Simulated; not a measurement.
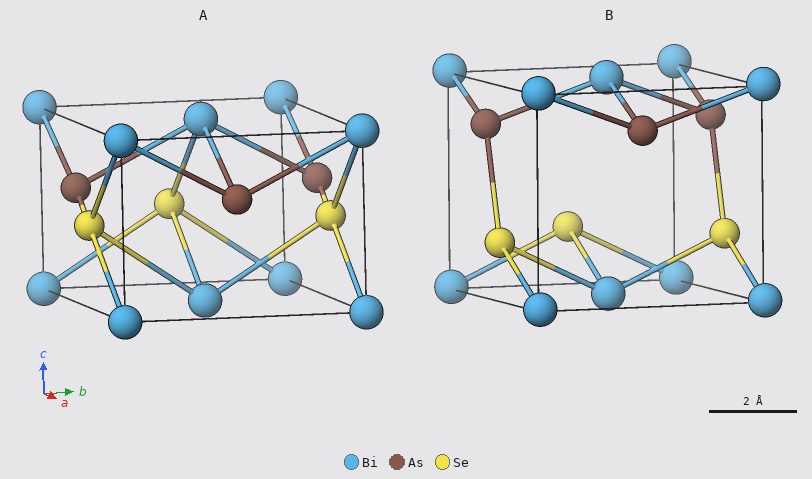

Two geometries of crystalline BiAsSe (a generated structure, set up in Cm) (coarse preliminary run), drawn at one scale. One is the start of a relaxation, the other its converged end. Style: ball-and-stick. Shown: the conventional cell (2 times the calculation's cell), slightly off an axis. Lengths and directions refer to the drawn axes.

Method: DFT PBE, scalar-relativistic, plane waves, PAW. Settings: plane-wave cutoff 420 eV; k-point mesh 4 × 4 × 4; occupations gaussian; smearing width 0.1 eV; no spin polarisation; cell and atoms relaxed; force threshold 0.04 eV/Å; at most 70 steps.

**Which geometry has the lower energy?**

Structure B is the relaxed one. The energy falls by 14135 meV per atom in 17 accepted moves (20 points after the start). Largest force component: 160 eV/Å at the start, 0.039 eV/Å at the end. Pressure: 176.77 GPa at the start and 0.01 GPa at the end. The line search rejected the trial step at point 15 of the run. At 2 points the geometry stayed and the basis and grid were re-selected for the new cell (energy shift of 10.2 meV per atom at most each time). The largest move relative to the cell is that of the Se atom, 0.92 Å roughly along −c. By element the largest moves are Se 0.92 Å, As 0.86 Å, Bi 0.14 Å. Cell: a 6.189 → 6.765 Å (+9.3 %), b 5.830 → 5.432 Å (−6.8 %), c 4.189 → 5.008 Å (+19.6 %), β 94.4° → 88.9°. Volume +22.1 %. Near-neighbour distances that change, for instance: As–Se 1.272 → 2.831 Å, Bi–Se 3.309 → 4.833 Å, As–Se 3.501 → 2.559 Å, Bi–Se 3.501 → 3.039 Å. Among the angles between lasting bonds that change: Bi–Se–As 178.9° → 133.0°, Bi–As–Se 173.0° → 130.1°, As–Bi–Se 100.3° → 85.9°. The space group stays Cm (No. 8). The run took 2.6 min on 1 thread of Intel(R) Xeon(R) Processor @ 2.70GHz, on a shared host, peak memory 0.41 GiB.

Limits of the set-up: the k-point mesh is coarse for a cell with partly filled bands.
